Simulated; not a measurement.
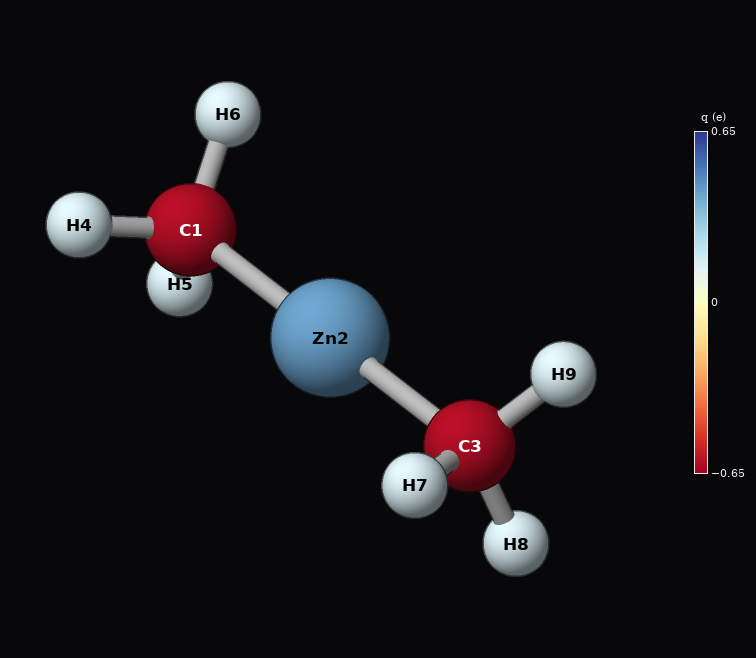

Atoms are coloured by their Mulliken charges. The geometry was computed by an optimisation with PBE0-D4/def2-TZVP. No frequency run is at hand to confirm it as a minimum. Level of theory: RKS PBE0-D4/def2-TZVP.

Give the Mulliken charges atom by atom.

| atom | value (e) |
| --- | --- |
| C1 | −0.60 |
| Zn2 | 0.42 |
| C3 | −0.60 |
| H4 | 0.13 |
| H5 | 0.13 |
| H6 | 0.13 |
| H7 | 0.13 |
| H8 | 0.13 |
| H9 | 0.13 |

Mulliken values depend strongly on the basis set and can even reverse the polarity of a bond.

The run behind this (9 atoms in its input) took 2.9 s on 8 threads (processor not recorded). The program was a development build.
